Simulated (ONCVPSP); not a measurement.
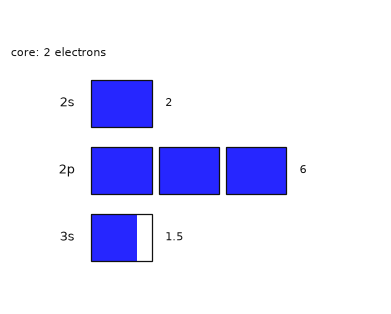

The valence shells of the reference configuration: a box for each of the 2l + 1 orbitals, shaded by the share of the shell that is filled, with the electron count at the right. The shells are those of the unaltered input.

Pseudopotential generation for Mg

Magnesium (Mg, Z = 12), core [He], reference valence 2s2 2p6 3s1.5 (an ion of charge +0.5), valence charge 10. (This line and the method describe the unaltered input from which the odd one was made.) Level asked for: ONCV potential, PBE, scalar-relativistic, made with ONCVPSP 4.0.1.

### The input
```
# ATOM AND REFERENCE CONFIGURATION
# atsym  z   nc   nv     iexc    psfile
  Mg 12.00    1    3        4      upf
#
#   n    l    f
    1    0    2.00
    2    0    2.00
    2    1    6.00
    3    0    1.50
#
# PSEUDOPOTENTIAL AND OPTIMIZATION
# lmax
    2
#
#   l,   rc,      ep,       ncon, nbas, qcut
    0    1.40    0.00    4    8    7.10
    1    0.70    0.00    4    7   20.70
    2    1.40    0.25    4    7    6.50
#
# LOCAL POTENTIAL
# lloc, lpopt,  rc(5),   dvloc0
    4    5    0.50    0.00
#
# VANDERBILT-KLEINMAN-BYLANDER PROJECTORs
# l, nproj, debl
    0    2    1.30
    1    1   -1.00
    2    2    1.90
#
# MODEL CORE CHARGE
# icmod, fcfact, rcfact
    1    0.75    0.00
#
# LOG DERIVATIVE ANALYSIS
# epsh1, epsh2, depsh
   -5.00    5.00    0.04
#
# OUTPUT GRID
# rlmax, drl
    6.00    0.01
#
# TEST CONFIGURATIONS
# ncnf
    4
# nvcnf
#   n    l    f
    3
    2    0    2.00
    2    1    6.00
    3    0    2.00
#
    3
    2    0    2.00
    2    1    6.00
    3    0    1.00
#
    3
    2    0    2.00
    2    1    6.00
    3    0    0.00
#
    3
    2    0    2.00
    2    1    5.00
    3    0    2.00
#
```

Launched with:
```bash
oncvpsp.x < Mg.dat > Mg.out
```

### Output (extracts)
```
ONCVPSP  (Optimized Norm-Conservinng Vanderbilt PSeudopotential)
scalar-relativistic version 4.0.1

ONCVPSP  (Optimized Norm-Conservinng Vanderbilt PSeudopotential)
scalar-relativistic version 4.0.1 03/01/2019

While it is not required under the terms of the GNU GPL, it is
suggested that you cite D. R. Hamann, Phys. Rev. B 88, 085117 (2013)
in any publication utilizing these pseudopotentials.

test_data: must have debl>0.0)   1
ERROR: test_data found   1 ERROR; stopping
```

### What the run reported

| quantity | value |
| --- | --- |
| outcome | refused by the program |
| hardware | 1 CPU thread, shared host |

### Diagnosis

One thing in this input was made wrong on purpose: debl of l = 1 set to -1.00 Ha. The generator stopped with the message “test_data: must have debl>0.0) 1”.

The ONCVPSP run behind this lasted 0.01 s of wall time on one thread (processor not recorded).
